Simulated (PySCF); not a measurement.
## Electronic structure of C₆H₁₁BOSi (SMILES C=C(C)CC1=CBO[SiH2]1) in real space

The calculation's input:

```
{"job": {"kind": "nmr", "xc": "PBE0", "basis": "pcSseg-1"}, "charge": 0, "multiplicity": 1}
C     -2.053383    -1.282671    -0.901348
C     -1.565111    -0.226202    -0.272816
C     -1.654456     1.162002    -0.826366
C     -0.836913    -0.338734     1.040452
C      0.625270    -0.079421     0.838599
C      1.342122     0.877244     1.454914
B      2.834738     0.884022     0.991179
O      3.078976    -0.072363     0.063758
Si     1.779398    -1.006197    -0.348545
H     -1.977050    -2.275180    -0.491015
H     -2.557181    -1.197891    -1.849614
H     -2.205520     1.807597    -0.142859
H     -2.153280     1.169243    -1.791689
H     -0.654415     1.580065    -0.939334
H     -0.967980    -1.345889     1.444140
H     -1.246652     0.380084     1.756458
H      0.888529     1.542915     2.180214
H      3.700301     1.591868     1.338646
H      1.527117    -0.785728    -1.766647
H      2.090343    -2.374087     0.049148
```

Launched as:

```sh
OMP_NUM_THREADS=1 python probes_run.py task.json out
```

Geometry: GFN2-xTB.

Method: PBE0/pcSseg-1, SCF density, gas phase, non-relativistic (PySCF).

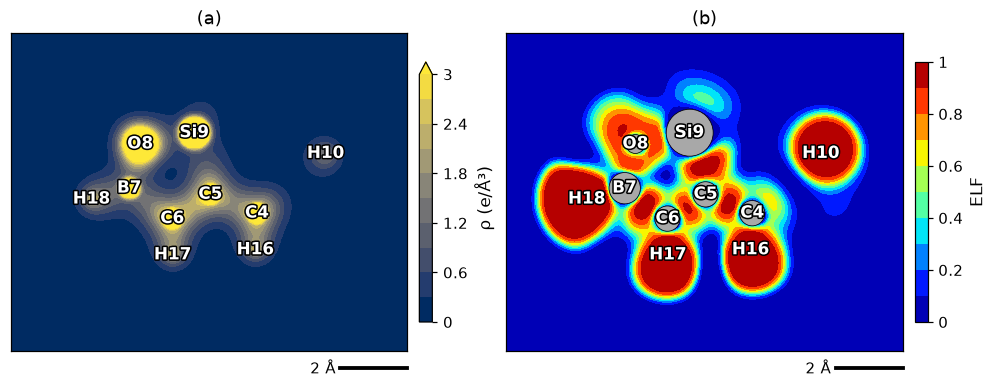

Figure 1. (a) electron density; (b) ELF on the plane of atoms B7, C6 and H17. Grey discs cover the atomic cores in the ELF map.

> Interpret the plot.

The plane passes through C, B, O, Si and H nuclei. C–C (1.34 Å): the density is about 2.2 e/Å³ at the midpoint; the ELF peaks at about 0.90 between the atoms; a multiple bond. B–O (1.35 Å): ρ at the midpoint is about 2.1 e/Å³; the ELF peaks at about 0.90 between the atoms, as expected for a short, strongly polar bond. C–B (1.56 Å): the density is about 1.4 e/Å³ at the midpoint; the ELF peaks at about 1 between the atoms: a shared electron pair. Si–O (1.65 Å): the density is about 1.1 e/Å³ at the midpoint; the ELF peaks at about 0.85 between the atoms, as expected for a shared but strongly polarised pair. C–Si (1.90 Å): the density is about 0.93 e/Å³ at the midpoint; the ELF peaks at about 0.95 between the atoms; a shared electron pair. The ELF also peaks beside O8, away from the bonds: lone-pair regions.

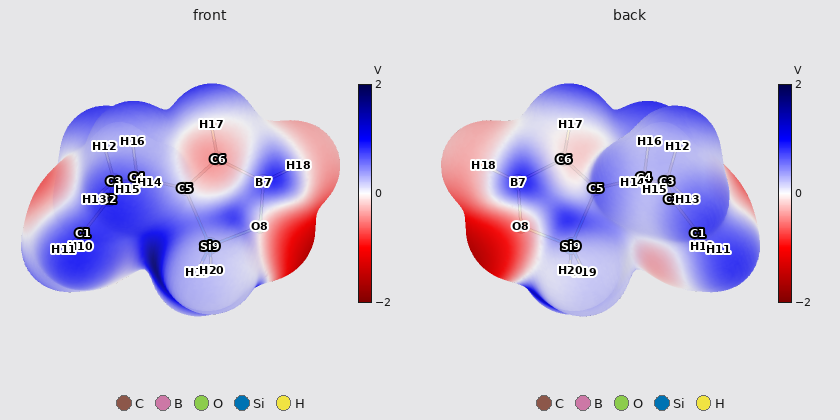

Figure 2. The electrostatic potential painted on the density surface at 0.002 e/bohr³, seen from the front and from behind; red is negative and blue positive.

> Which sites attract a positive test charge, and which a negative one?

A positive charge is drawn to the negative regions and a negative charge to the positive ones. The most negative region (about −1.5 V, or −35 kcal/mol for a unit charge) lies over O8, the most positive (about +1.6 V, or +37 kcal/mol for a unit charge) over Si9. O8 is a likely acceptor of a hydrogen bond.

> How polar is the molecule by this calculation?

Its dipole moment is 2.17 D.

The PBE0/pcSseg-1 NMR shielding run behind this (20 atoms in its input) took 50 s of wall time on one thread of Arm Neoverse V1, with a peak memory of 1 GiB. The host was shared with other jobs, which can slow a run.
